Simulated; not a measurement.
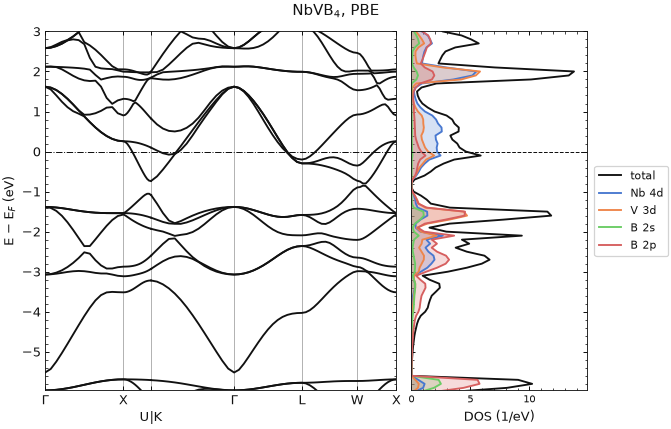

Band structure and density of states. Energies are counted from the Fermi level. The partial curves are projected on Löwdin-orthogonalised atomic shells.

System: NbVB₄, space group F-43m, 6 atoms in the cell.

```cif
data_structure
_symmetry_space_group_name_H-M 'P 1'
_symmetry_Int_Tables_number 1
_cell_length_a 4.7957
_cell_length_b 4.7957
_cell_length_c 4.7957
_cell_angle_alpha 60.000
_cell_angle_beta 60.000
_cell_angle_gamma 60.000
_cell_volume 77.99
loop_
_atom_site_label
_atom_site_type_symbol
_atom_site_fract_x
_atom_site_fract_y
_atom_site_fract_z
_atom_site_occupancy
Nb1 Nb 0.00000 0.00000 0.00000 1
V1 V 0.50000 0.50000 0.50000 1
B1 B 0.33756 0.98733 0.33756 1
B2 B 0.33756 0.33756 0.33756 1
B3 B 0.98733 0.33756 0.33756 1
B4 B 0.33756 0.33756 0.98733 1
```

DFT PBE, scalar-relativistic, plane waves, PAW, no spin polarisation, 10×10×10 k mesh, 420 eV cutoff.

**Is there a gap at the Fermi level?**

A metal: 3 bands cross the Fermi level along this path.

**Which levels at Γ lie nearest to the Fermi level?**

At Γ the nearest levels lie 1.38 eV below and 1.62 eV above the Fermi level.

The run has no spin polarisation, so a magnetic state may lie lower. The structure is an invented one, so it need not be a known or stable phase.

The PBE single point behind this (6 atoms in its input) took 40 s on one thread of AMD EPYC 9R45 (Zen 5), with a peak memory of 0.58 GiB. Command: `dft run input.yaml --threads 1 --pin off --max-ram 2560MiB --backend cpu --events-out ev --progress --plain --runs-dir out`. The host was shared with other jobs. The program was a development build.
